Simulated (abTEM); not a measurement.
# Simulated microscope pictures of SrHfO₃ along [001]

SrHfO₃, cubic, space group Pm3̄m (No. 221), with a = 4.157 Å. Multislice simulation (abTEM) with 200 keV electrons focused to a probe of 21 mrad half-angle, through 33 Å of crystal along [001], averaged over 2 snapshots of vibrating atoms. The potential is that of free atoms plus the change by bonding from a density by PBE in GPAW (a 550 eV cutoff and 5 × 5 × 5 k-points). The annular bright-field detector collects from 10 to 21 mrad. Symbols in the lower left quarter mark the atom columns.

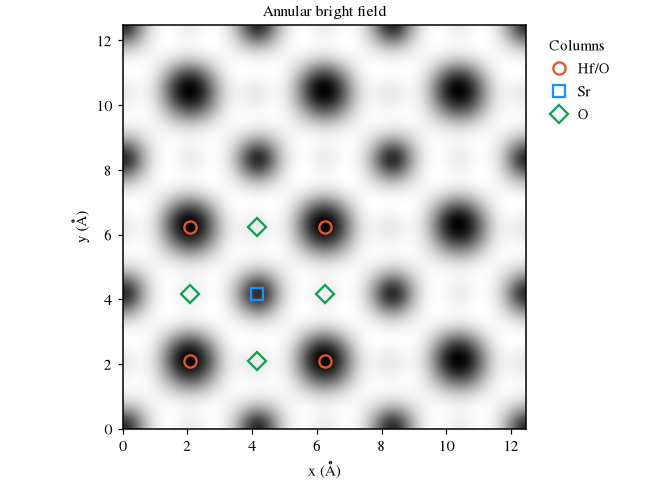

In the annular bright field atoms are dark: the Hf/O column lies about 37 % under the open gap and Sr about 31 %. O hardly shows in this way. In the length of one repeat the Hf/O column holds two atoms and the Sr column one.

The structure is taken as given: this run doesn't tell whether it is the form that the compound takes at room conditions.

The run (abTEM, STEM image, SrHfO3) took 14 s on 1 thread of Arm Neoverse V1, shared host.
